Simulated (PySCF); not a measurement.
**Geometry relaxation of GeSiH4F2**

The run: geometry relaxation of GeSiH4F2. Method and program: PBE0-D3(BJ)/def2-SVP geometry optimisation, gas phase (PySCF 2.14.0).

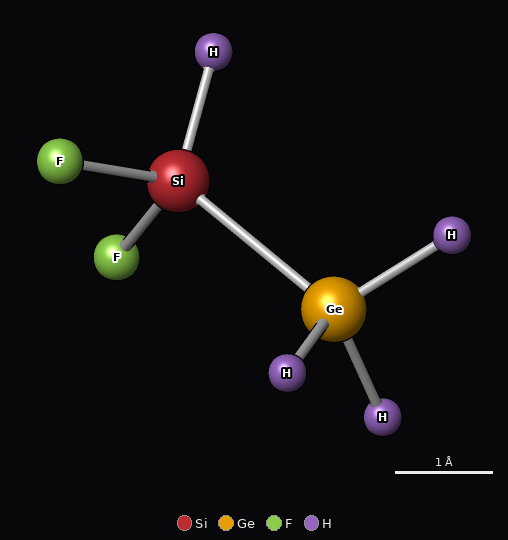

*The structure as given in the input (ball-and-stick view, seen at a tilt). Sticks mark near contacts.*

Input file
```
{"job": {"xc": "PBE0", "basis": "def2-SVP", "d3": "d3bj", "grid": 2, "kind": "geom", "shake": 0.01}, "charge": 0, "multiplicity": 1}
Si     0.661979    -0.269064    -0.921908
Ge    -0.725835     0.272668     0.865952
F      1.076615    -1.774378    -0.843877
F      2.074754     0.514410    -0.784009
H      0.202183    -0.035503    -2.299670
H     -2.144517     0.505742     0.455277
H     -0.782137    -0.779549     1.924765
H     -0.316966     1.537122     1.575570
```

The first line tells a small driver script what to run in PySCF; the rest is the geometry in Å.

Launch command:
```bash
OMP_NUM_THREADS=1 python <driver script> task.json out
```

Log
```
step   0  E = -2567.60511671  max force = 0.044750
step   1  E = -2567.61126803  max force = 0.005585
step   2  E = -2567.61170758  max force = 0.001694
step   3  E = -2567.61174835  max force = 0.000370
step   4  E = -2567.61177395  max force = 0.000735
step   5  E = -2567.61181213  max force = 0.001420
step   6  E = -2567.61189790  max force = 0.001954
step   7  E = -2567.61207865  max force = 0.002135
step   8  E = -2567.61227632  max force = 0.002380
step   9  E = -2567.61247842  max force = 0.001236
step  10  E = -2567.61268861  max force = 0.001198
step  11  E = -2567.61269095  max force = 0.001283
step  12  E = -2567.61277598  max force = 0.000563
step  13  E = -2567.61278916  max force = 0.000247
optimisation converged
```

Trajectory as extended XYZ (Å, eV, eV/Å), 14 frames, from step=0 to step=13
```
8
Properties=species:S:1:pos:R:3:forces:R:3 step=0 energy=-69868.09398
Si    0.6620   -0.2691   -0.9219    0.4293   1.7122  -0.4814
Ge   -0.7258    0.2727    0.8659   -0.0399   0.2998   0.1735
F     1.0766   -1.7744   -0.8439    0.3351  -2.3012   0.1965
F     2.0747    0.5144   -0.7840   -0.0973   0.2582   0.1264
H     0.2022   -0.0355   -2.2997   -0.3217   0.1662  -0.1795
H    -2.1445    0.5057    0.4553   -0.7813   0.0717  -0.4393
H    -0.7821   -0.7795    1.9248    0.1288  -0.7465   0.4688
H    -0.3170    1.5371    1.5756    0.3470   0.5396   0.1352
8
Properties=species:S:1:pos:R:3:forces:R:3 step=1 energy=-69868.26136
Si    0.6830   -0.2797   -0.9073   -0.2872   0.0920   0.1286
Ge   -0.7544    0.2802    0.9064   -0.1250   0.0446   0.1884
F     1.0166   -1.8627   -0.8304    0.1261   0.1028  -0.0438
F     2.0531    0.5640   -0.7295    0.0584  -0.1499  -0.0644
H     0.1336    0.0030   -2.2596    0.0854  -0.0184  -0.0093
H    -2.2089    0.4839    0.4021    0.2116  -0.0451   0.0566
H    -0.7497   -0.8557    1.9619    0.0031   0.1615  -0.1479
H    -0.2776    1.5959    1.5757   -0.0723  -0.1876  -0.1082
8
Properties=species:S:1:pos:R:3:forces:R:3 step=2 energy=-69868.27332
Si    0.6718   -0.2721   -0.9032   -0.0871   0.0240   0.0184
Ge   -0.7602    0.2805    0.9146   -0.0190  -0.0064   0.0205
F     1.0270   -1.8496   -0.8391    0.0399   0.0078   0.0006
F     2.0572    0.5471   -0.7375    0.0477  -0.0342   0.0002
H     0.1440    0.0065   -2.2632   -0.0048   0.0166  -0.0052
H    -2.2021    0.4753    0.4120    0.0048  -0.0148  -0.0144
H    -0.7505   -0.8459    1.9609    0.0143  -0.0014  -0.0085
H    -0.2915    1.5871    1.5748    0.0042   0.0083  -0.0117
8
Properties=species:S:1:pos:R:3:forces:R:3 step=3 energy=-69868.27443
Si    0.6687   -0.2676   -0.9016   -0.0100   0.0068  -0.0052
Ge   -0.7620    0.2787    0.9171   -0.0053  -0.0003   0.0025
F     1.0299   -1.8440   -0.8431    0.0042  -0.0103  -0.0017
F     2.0614    0.5401   -0.7357    0.0190  -0.0062   0.0049
H     0.1414    0.0169   -2.2612   -0.0073   0.0162   0.0040
H    -2.2027    0.4648    0.4101   -0.0106  -0.0101  -0.0086
H    -0.7443   -0.8483    1.9610    0.0109  -0.0085   0.0074
H    -0.2967    1.5883    1.5727   -0.0009   0.0123  -0.0032
8
Properties=species:S:1:pos:R:3:forces:R:3 step=4 energy=-69868.27513
Si    0.6681   -0.2623   -0.9004    0.0378  -0.0051  -0.0080
Ge   -0.7635    0.2754    0.9194    0.0047   0.0001  -0.0080
F     1.0293   -1.8393   -0.8522   -0.0203  -0.0101  -0.0063
F     2.0678    0.5337   -0.7313   -0.0099   0.0052   0.0047
H     0.1388    0.0345   -2.2569   -0.0009   0.0129   0.0045
H    -2.2045    0.4478    0.4080   -0.0091  -0.0088   0.0013
H    -0.7338   -0.8516    1.9630    0.0063  -0.0018   0.0113
H    -0.3063    1.5907    1.5697   -0.0087   0.0076   0.0005
8
Properties=species:S:1:pos:R:3:forces:R:3 step=5 energy=-69868.27617
Si    0.6695   -0.2530   -0.8992    0.0730  -0.0180  -0.0073
Ge   -0.7651    0.2684    0.9227    0.0190  -0.0016  -0.0195
F     1.0229   -1.8327   -0.8730   -0.0431  -0.0030  -0.0095
F     2.0793    0.5240   -0.7208   -0.0385   0.0138   0.0053
H     0.1384    0.0696   -2.2494    0.0107   0.0075   0.0023
H    -2.2078    0.4124    0.4062   -0.0058  -0.0078   0.0123
H    -0.7128   -0.8553    1.9690    0.0011   0.0078   0.0136
H    -0.3287    1.5955    1.5640   -0.0163   0.0014   0.0028
8
Properties=species:S:1:pos:R:3:forces:R:3 step=6 energy=-69868.27850
Si    0.6748   -0.2323   -0.8973    0.1005  -0.0355  -0.0069
Ge   -0.7677    0.2518    0.9281    0.0408  -0.0054  -0.0335
F     1.0002   -1.8187   -0.9247   -0.0728   0.0056  -0.0123
F     2.1046    0.5013   -0.6931   -0.0716   0.0280   0.0078
H     0.1468    0.1526   -2.2328    0.0312  -0.0026  -0.0025
H    -2.2139    0.3251    0.4050    0.0000  -0.0055   0.0280
H    -0.6620   -0.8573    1.9861   -0.0055   0.0221   0.0157
H    -0.3869    1.6064    1.5481   -0.0226  -0.0068   0.0037
8
Properties=species:S:1:pos:R:3:forces:R:3 step=7 energy=-69868.28342
Si    0.6835   -0.1991   -0.8954    0.0984  -0.0520  -0.0096
Ge   -0.7693    0.2242    0.9352    0.0602  -0.0174  -0.0384
F     0.9454   -1.7934   -1.0195   -0.1098   0.0229  -0.0243
F     2.1435    0.4556   -0.6441   -0.0802   0.0600   0.0162
H     0.1741    0.2966   -2.2018    0.0530  -0.0219  -0.0102
H    -2.2164    0.1669    0.4106    0.0095  -0.0042   0.0467
H    -0.5696   -0.8448    2.0210   -0.0119   0.0323   0.0170
H    -0.4954    1.6230    1.5134   -0.0191  -0.0198   0.0024
8
Properties=species:S:1:pos:R:3:forces:R:3 step=8 energy=-69868.28880
Si    0.7034   -0.0977   -0.8901    0.0334  -0.0405  -0.0637
Ge   -0.7652    0.1365    0.9554    0.0750  -0.0771  -0.0240
F     0.7494   -1.6586   -1.3298   -0.0928   0.1224   0.0080
F     2.2340    0.2936   -0.5363   -0.0675   0.0553   0.0603
H     0.2759    0.7234   -2.0543    0.0792  -0.0654  -0.0625
H    -2.1459   -0.3270    0.4492    0.0168   0.0208   0.0858
H    -0.3032   -0.7491    2.1246   -0.0543   0.0354   0.0042
H    -0.8526    1.6078    1.4007    0.0102  -0.0508  -0.0082
8
Properties=species:S:1:pos:R:3:forces:R:3 step=9 energy=-69868.29430
Si    0.6991   -0.1283   -0.8969   -0.0092  -0.0310  -0.0226
Ge   -0.7665    0.1614    0.9465    0.0424  -0.0369  -0.0256
F     0.8014   -1.7091   -1.2388   -0.0636   0.0486  -0.0191
F     2.2059    0.3488   -0.5492   -0.0176   0.0414   0.0474
H     0.2613    0.5935   -2.1214    0.0535  -0.0370  -0.0243
H    -2.1851   -0.1790    0.4500    0.0154   0.0072   0.0530
H    -0.3803   -0.7801    2.0990   -0.0206   0.0295  -0.0058
H    -0.7401    1.6217    1.4302   -0.0003  -0.0218  -0.0029
8
Properties=species:S:1:pos:R:3:forces:R:3 step=10 energy=-69868.30002
Si    0.7025   -0.1143   -0.9023   -0.0616  -0.0089  -0.0064
Ge   -0.7679    0.1470    0.9417   -0.0013  -0.0060  -0.0120
F     0.7627   -1.6855   -1.2884   -0.0147   0.0075  -0.0178
F     2.2088    0.3241   -0.5073    0.0096   0.0095   0.0269
H     0.3119    0.6434   -2.1206    0.0319  -0.0124   0.0013
H    -2.1831   -0.2465    0.4788    0.0135   0.0028   0.0212
H    -0.3500   -0.7534    2.1149    0.0134   0.0059  -0.0142
H    -0.7888    1.6140    1.4026    0.0091   0.0016   0.0009
8
Properties=species:S:1:pos:R:3:forces:R:3 step=11 energy=-69868.30008
Si    0.7015   -0.0801   -0.9079   -0.0660   0.0041  -0.0081
Ge   -0.7686    0.1171    0.9408   -0.0469   0.0258   0.0121
F     0.6785   -1.6201   -1.4034    0.0360  -0.0523  -0.0007
F     2.2165    0.2516   -0.4494    0.0410   0.0081   0.0128
H     0.3895    0.7733   -2.0832   -0.0045   0.0147   0.0031
H    -2.1556   -0.4062    0.5284   -0.0001   0.0035  -0.0047
H    -0.2631   -0.6992    2.1398    0.0302  -0.0119  -0.0167
H    -0.9028    1.5924    1.3543    0.0102   0.0080   0.0022
8
Properties=species:S:1:pos:R:3:forces:R:3 step=12 energy=-69868.30240
Si    0.6964   -0.1009   -0.9085   -0.0289   0.0022  -0.0040
Ge   -0.7707    0.1355    0.9384   -0.0239   0.0193   0.0036
F     0.7161   -1.6590   -1.3464    0.0100  -0.0100  -0.0008
F     2.2040    0.2857   -0.4656    0.0164  -0.0057   0.0073
H     0.3617    0.7027   -2.1124   -0.0022   0.0050  -0.0016
H    -2.1793   -0.3187    0.5181   -0.0012  -0.0002   0.0005
H    -0.2962   -0.7250    2.1188    0.0210  -0.0101  -0.0036
H    -0.8361    1.6084    1.3771    0.0089  -0.0007  -0.0014
8
Properties=species:S:1:pos:R:3:forces:R:3 step=13 energy=-69868.30276
Si    0.6920   -0.1048   -0.9103   -0.0094   0.0039  -0.0039
Ge   -0.7714    0.1403    0.9381   -0.0127   0.0075   0.0032
F     0.7177   -1.6657   -1.3384    0.0010  -0.0046  -0.0041
F     2.1986    0.2872   -0.4669    0.0057  -0.0055   0.0033
H     0.3579    0.6911   -2.1197   -0.0022   0.0019  -0.0004
H    -2.1854   -0.3024    0.5241    0.0007   0.0005   0.0027
H    -0.2929   -0.7290    2.1110    0.0110  -0.0046  -0.0015
H    -0.8207    1.6121    1.3816    0.0057   0.0010   0.0007
```

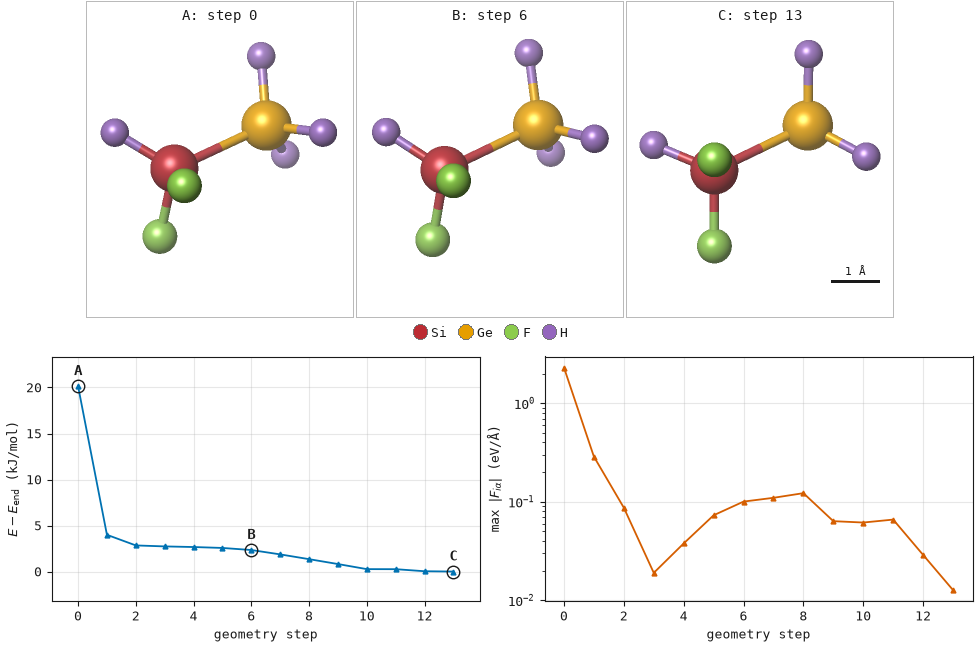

*Frames of the relaxation (ball-and-stick view, seen at a tilt) above the curves, on which the letters mark them (steps are counted from 0).*

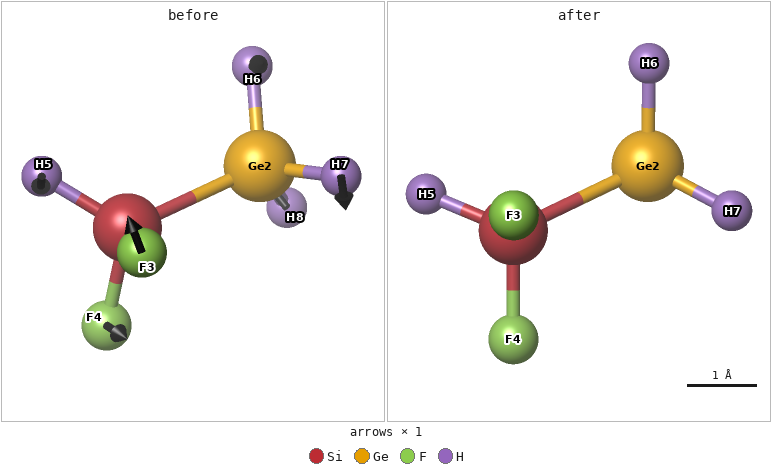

*Before (left) and after (right) the relaxation, at one scale (ball-and-stick view, seen at a tilt). The black arrows give the displacements, at true length.*

F3 moves most after the best rigid fit: 0.59 Å. By element the largest moves are F 0.59 Å, H 0.59 Å, Si 0.04 Å, Ge 0.04 Å. Among the contacts that change: Si1–F3 1.563 → 1.619 Å, Ge2–H6 1.495 → 1.538 Å, Si1–Ge2 2.327 → 2.370 Å, Ge2–H7 1.494 → 1.536 Å. Among the angles that change: H6–Ge2–H8 104.8° → 108.9°, Si1–Ge2–H6 113.0° → 109.1°, F3–Si1–F4 103.3° → 106.9°. After 13 geometry steps the energy has fallen by 20.1 kJ/mol. Largest force component: 2.3 eV/Å at the start, 0.013 eV/Å at the end. (Atoms are counted from 1 in the order of the input.)

Results in brief

```tsv
quantity	value
outcome	converged
total energy	−2567.612789 hartree
dipole moment	1.74 D
point group	Cs
hardware	1 CPU thread, shared host
wall time	95 s
peak memory	0.5 GiB
```

Hardware: one thread of Arm Neoverse N1. The machine was shared with other jobs.
